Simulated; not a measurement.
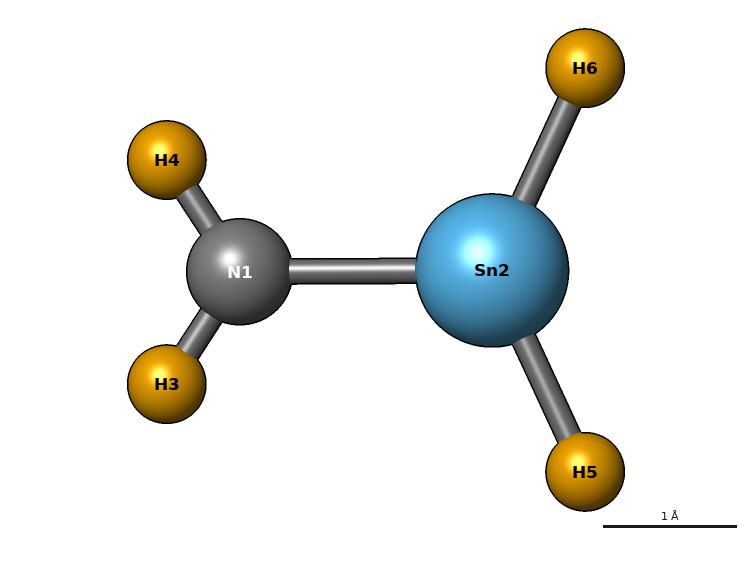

Orthographic view with a scale bar. The species has charge +1 and is a spin singlet. The geometry was computed by an optimisation with PBE0-D4/def2-TZVP. No frequency run is at hand to confirm it as a minimum.

Write Cartesian coordinates in Å in the frame of the picture: x to the right, y up, z towards the viewer, origin at the mean of the atomic positions.

```xyz
6
H4NSn
N   -1.00  -0.01  -0.16
Sn   0.90   0.00   0.14
H   -1.55  -0.85  -0.22
H   -1.55   0.84  -0.28
H    1.60  -1.51   0.30
H    1.60   1.53   0.21
```

Run time: the PBE0-D4/def2-TZVP relaxation behind this (6 atoms in its input) needed 8 s of wall time on 2 threads of Arm Neoverse V2. The host was shared, so the time is rough. The program was a development build.
